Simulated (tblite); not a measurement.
## CH$_{7}$AsSi: saddle-point search

The run: saddle-point search of CH$_{7}$AsSi, SMILES C[AsH][SiH3]. Method and program: GFN2-xTB saddle search (eigenvector following) and harmonic vibrations, gas phase (tblite 0.8.0).

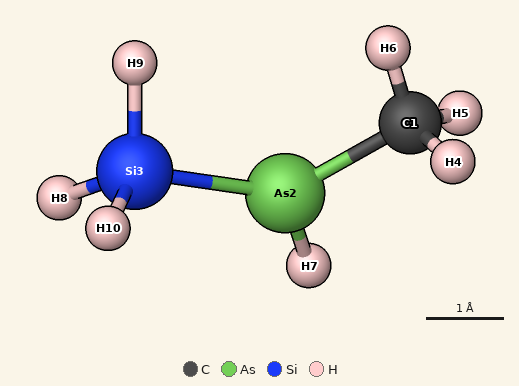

Fig. 1: The input geometry (ball-and-stick view, seen at a tilt; atoms are numbered from 1 in the order of the input). Bond lengths as drawn: As–C 1.96 Å, As–H 1.47 Å, As–Si 2.24 Å, C–H 1.09 Å and H–Si 1.46 to 1.48 Å.

## The input
```
{"job": {"xc": "GFN2-xTB", "basis": "xTB", "kind": "saddle"}, "charge": 0, "multiplicity": 1}
C     -1.771927    -0.502506    -0.103715
As    -0.209784     0.659574    -0.366899
Si     1.851623     0.146851     0.334932
H     -2.282238    -0.356527     0.852001
H     -2.485495    -0.342473    -0.910458
H     -1.414532    -1.532223    -0.145927
H     -0.639788     1.918390    -0.987635
H      2.744741     0.907450    -0.541378
H      1.931531    -1.307009     0.136125
H      2.275868     0.408473     1.732955
```

The first line tells a small driver script what to run in tblite; the rest is the geometry in Å.

Hardware: 1 CPU thread, shared host.

Command:
```bash
OMP_NUM_THREADS=1 python <driver script> task.json out
```

## What the program printed
```
step      E/eV     max force
  0    -264.88635   1.2632
  1    -264.83319   0.0870
  2    -264.83429   0.0207
  3    -264.83644   0.0738
  4    -264.83536   0.0152
  5    -264.83690   0.0336
  6    -264.83845   0.0223
  7    -264.84057   0.0511
  8    -264.83934   0.0091
  9    -264.84043   0.0232
 10    -264.84150   0.0319
 11    -264.84257   0.0185
 12    -264.84379   0.0279
 13    -264.84463   0.0803
 14    -264.84430   0.0105
 15    -264.84485   0.0099
 16    -264.84547   0.0151
 17    -264.84586   0.0360
 18    -264.84568   0.0081
 19    -264.84589   0.0094
 20    -264.84605   0.0100
 21    -264.84617   0.0095
 22    -264.84621   0.0220
 23    -264.84624   0.0017
lowest wavenumbers (cm-1): -801.8 71.5 91.6 113.6 450.7 489.9
```

## Trajectory as extended XYZ (Å, eV, eV/Å), 12 frames, from step=0 to step=23
```
10
Properties=species:S:1:pos:R:3:forces:R:3 step=0 energy=-264.88635
C    -1.7719   -0.5025   -0.1037   -0.0430   0.1640   0.3200
As   -0.2098    0.6596   -0.3669    0.2460  -0.4970  -1.1350
Si    1.8516    0.1469    0.3349   -0.0840   0.1630   0.3430
H    -2.2822   -0.3565    0.8520    0.0000  -0.0030  -0.0080
H    -2.4855   -0.3425   -0.9105    0.0090  -0.0050   0.0000
H    -1.4145   -1.5322   -0.1459   -0.0120  -0.0040   0.0040
H    -0.6398    1.9184   -0.9876   -0.1090   0.1870   0.4750
H     2.7447    0.9075   -0.5414   -0.0100  -0.0180   0.0020
H     1.9315   -1.3070    0.1361   -0.0120   0.0150   0.0050
H     2.2759    0.4085    1.7330    0.0150  -0.0040  -0.0060
10
Properties=species:S:1:pos:R:3:forces:R:3 step=2 energy=-264.83429
C    -1.7510   -0.5066   -0.1141   -0.0030   0.0040  -0.0090
As   -0.2291    0.7244   -0.2872    0.0090  -0.0180   0.0050
Si    1.8440    0.1418    0.3042    0.0060   0.0140  -0.0070
H    -2.2929   -0.3768    0.8250    0.0010   0.0000  -0.0040
H    -2.4465   -0.3745   -0.9419    0.0020  -0.0030   0.0030
H    -1.3617   -1.5253   -0.1452    0.0030   0.0000   0.0020
H    -0.6789    1.9597   -0.9266   -0.0050   0.0110   0.0060
H     2.7914    0.8180   -0.5858   -0.0080  -0.0130   0.0090
H     1.8733   -1.3209    0.1774   -0.0050   0.0030   0.0040
H     2.2514    0.4602    1.6943    0.0000   0.0020  -0.0090
10
Properties=species:S:1:pos:R:3:forces:R:3 step=4 energy=-264.83536
C    -1.7493   -0.5099   -0.1216    0.0080   0.0000   0.0040
As   -0.2316    0.7282   -0.2751    0.0040  -0.0060  -0.0040
Si    1.8446    0.1447    0.3023    0.0020   0.0030  -0.0030
H    -2.3001   -0.3841    0.8122   -0.0090   0.0000   0.0080
H    -2.4376   -0.3806   -0.9551   -0.0060   0.0000  -0.0140
H    -1.3540   -1.5262   -0.1497    0.0060  -0.0030  -0.0010
H    -0.6877    1.9740   -0.8903   -0.0040   0.0090   0.0060
H     2.7980    0.7881   -0.6050    0.0000  -0.0050  -0.0020
H     1.8510   -1.3196    0.2008   -0.0070  -0.0020   0.0030
H     2.2668    0.4855    1.6815    0.0070   0.0050   0.0040
10
Properties=species:S:1:pos:R:3:forces:R:3 step=6 energy=-264.83845
C    -1.7432   -0.5159   -0.1377   -0.0100  -0.0060  -0.0070
As   -0.2394    0.7441   -0.2421   -0.0050   0.0090   0.0040
Si    1.8444    0.1490    0.2955    0.0050  -0.0010  -0.0040
H    -2.3414   -0.3821    0.7664    0.0080  -0.0050  -0.0180
H    -2.3942   -0.4232   -1.0071    0.0160  -0.0040   0.0150
H    -1.3212   -1.5221   -0.1233   -0.0070   0.0140   0.0010
H    -0.7140    2.0162   -0.7900    0.0010  -0.0060   0.0100
H     2.8062    0.7207   -0.6533   -0.0060  -0.0100   0.0020
H     1.7906   -1.3168    0.2424   -0.0030   0.0080   0.0050
H     2.3123    0.5300    1.6492    0.0000   0.0030  -0.0090
10
Properties=species:S:1:pos:R:3:forces:R:3 step=8 energy=-264.83934
C    -1.7414   -0.5173   -0.1424   -0.0030  -0.0020  -0.0030
As   -0.2414    0.7476   -0.2338   -0.0020   0.0040   0.0030
Si    1.8442    0.1501    0.2935    0.0020   0.0000  -0.0020
H    -2.3512   -0.3817    0.7531    0.0010  -0.0020  -0.0080
H    -2.3818   -0.4333   -1.0200    0.0070  -0.0020   0.0020
H    -1.3144   -1.5208   -0.1170   -0.0010   0.0040   0.0010
H    -0.7211    2.0262   -0.7612   -0.0010  -0.0010   0.0090
H     2.8074    0.7011   -0.6662   -0.0020  -0.0080  -0.0010
H     1.7767   -1.3152    0.2545   -0.0030   0.0030   0.0040
H     2.3229    0.5432    1.6394    0.0020   0.0040  -0.0050
10
Properties=species:S:1:pos:R:3:forces:R:3 step=10 energy=-264.84150
C    -1.7360   -0.5238   -0.1591    0.0000  -0.0020  -0.0010
As   -0.2456    0.7548   -0.2137   -0.0050   0.0090   0.0050
Si    1.8440    0.1561    0.2949    0.0200  -0.0050  -0.0050
H    -2.3463   -0.4187    0.7401    0.0010   0.0000  -0.0090
H    -2.3769   -0.4188   -1.0340    0.0040  -0.0020   0.0000
H    -1.3014   -1.5244   -0.1631    0.0000   0.0060   0.0010
H    -0.7391    2.0481   -0.6930    0.0010  -0.0080   0.0090
H     2.8152    0.6231   -0.7057   -0.0200  -0.0160   0.0190
H     1.7322   -1.3073    0.3242    0.0020   0.0220   0.0030
H     2.3537    0.6110    1.6093   -0.0050  -0.0030  -0.0230
10
Properties=species:S:1:pos:R:3:forces:R:3 step=12 energy=-264.84379
C    -1.7323   -0.5274   -0.1750   -0.0130  -0.0050  -0.0070
As   -0.2514    0.7629   -0.1862   -0.0100   0.0190   0.0040
Si    1.8445    0.1579    0.2882    0.0140  -0.0020  -0.0050
H    -2.3817   -0.4130    0.6957    0.0130  -0.0030  -0.0240
H    -2.3374   -0.4499   -1.0790    0.0180  -0.0040   0.0210
H    -1.2826   -1.5211   -0.1407   -0.0100   0.0150   0.0020
H    -0.7600    2.0762   -0.5936    0.0060  -0.0190   0.0100
H     2.8139    0.5585   -0.7448   -0.0160  -0.0110   0.0150
H     1.7014   -1.3003    0.3636    0.0030   0.0140   0.0020
H     2.3855    0.6562    1.5718   -0.0050  -0.0030  -0.0180
10
Properties=species:S:1:pos:R:3:forces:R:3 step=14 energy=-264.84430
C    -1.7313   -0.5278   -0.1784    0.0000   0.0030   0.0000
As   -0.2525    0.7644   -0.1805   -0.0030   0.0070   0.0000
Si    1.8445    0.1578    0.2861    0.0060  -0.0010  -0.0020
H    -2.3909   -0.4078    0.6828   -0.0020   0.0000  -0.0020
H    -2.3254   -0.4594   -1.0895    0.0030  -0.0010  -0.0030
H    -1.2806   -1.5197   -0.1304    0.0020  -0.0020   0.0020
H    -0.7644    2.0809   -0.5699    0.0010  -0.0060   0.0070
H     2.8120    0.5467   -0.7525   -0.0070  -0.0060   0.0050
H     1.6979   -1.2991    0.3691    0.0010   0.0060   0.0020
H     2.3908    0.6640    1.5632   -0.0010   0.0000  -0.0090
10
Properties=species:S:1:pos:R:3:forces:R:3 step=16 energy=-264.84547
C    -1.7292   -0.5295   -0.1902   -0.0070  -0.0030  -0.0030
As   -0.2564    0.7690   -0.1599   -0.0050   0.0090   0.0010
Si    1.8450    0.1579    0.2799    0.0050   0.0000  -0.0010
H    -2.4222   -0.3950    0.6424    0.0070  -0.0020  -0.0130
H    -2.2887   -0.4872   -1.1253    0.0090  -0.0020   0.0120
H    -1.2725   -1.5164   -0.1027   -0.0060   0.0080   0.0010
H    -0.7789    2.0979   -0.4904    0.0030  -0.0080   0.0050
H     2.8071    0.5035   -0.7808   -0.0060  -0.0040   0.0050
H     1.6840   -1.2952    0.3932    0.0010   0.0040   0.0010
H     2.4119    0.6951    1.5335   -0.0020  -0.0010  -0.0070
10
Properties=species:S:1:pos:R:3:forces:R:3 step=18 energy=-264.84568
C    -1.7287   -0.5298   -0.1930   -0.0040  -0.0020  -0.0020
As   -0.2573    0.7699   -0.1553   -0.0020   0.0050   0.0010
Si    1.8451    0.1578    0.2785    0.0020   0.0000  -0.0010
H    -2.4289   -0.3917    0.6325    0.0030  -0.0010  -0.0070
H    -2.2798   -0.4933   -1.1331    0.0050  -0.0020   0.0060
H    -1.2717   -1.5156   -0.0962   -0.0030   0.0040   0.0010
H    -0.7821    2.1010   -0.4716    0.0010  -0.0040   0.0040
H     2.8054    0.4937   -0.7871   -0.0030  -0.0020   0.0020
H     1.6819   -1.2944    0.3989    0.0000   0.0020   0.0010
H     2.4161    0.7024    1.5263   -0.0010   0.0000  -0.0040
10
Properties=species:S:1:pos:R:3:forces:R:3 step=20 energy=-264.84605
C    -1.7273   -0.5308   -0.2010   -0.0050  -0.0020  -0.0010
As   -0.2596    0.7721   -0.1421   -0.0030   0.0060   0.0000
Si    1.8455    0.1576    0.2747    0.0030   0.0000   0.0000
H    -2.4474   -0.3835    0.6056    0.0050  -0.0010  -0.0080
H    -2.2561   -0.5091   -1.1546    0.0060  -0.0010   0.0080
H    -1.2698   -1.5137   -0.0803   -0.0040   0.0050   0.0010
H    -0.7909    2.1096   -0.4191    0.0020  -0.0060   0.0030
H     2.8010    0.4654   -0.8051   -0.0030  -0.0010   0.0030
H     1.6762   -1.2920    0.4161    0.0010   0.0020   0.0000
H     2.4285    0.7245    1.5058   -0.0020  -0.0010  -0.0040
10
Properties=species:S:1:pos:R:3:forces:R:3 step=23 energy=-264.84624
C    -1.7264   -0.5313   -0.2064    0.0000   0.0010   0.0000
As   -0.2617    0.7739   -0.1293    0.0000   0.0010   0.0000
Si    1.8463    0.1567    0.2682    0.0000   0.0000   0.0000
H    -2.4757   -0.3584    0.5671    0.0000   0.0000   0.0000
H    -2.2193   -0.5414   -1.1791    0.0000   0.0000  -0.0010
H    -1.2741   -1.5091   -0.0374    0.0010  -0.0010   0.0010
H    -0.7990    2.1162   -0.3672    0.0000  -0.0010   0.0000
H     2.7953    0.4545   -0.8206    0.0000   0.0000   0.0000
H     1.6762   -1.2922    0.4143    0.0000   0.0000   0.0000
H     2.4385    0.7311    1.4903    0.0000   0.0000   0.0000
```

## Results in brief

```tsv
quantity	value
outcome	converged
total energy	−264.8462 eV
point group	Cs
wall time	1.9 s
peak memory	0.19 GiB
```

Hardware: one thread of Intel Xeon Platinum 8488C. The machine was shared with other jobs.
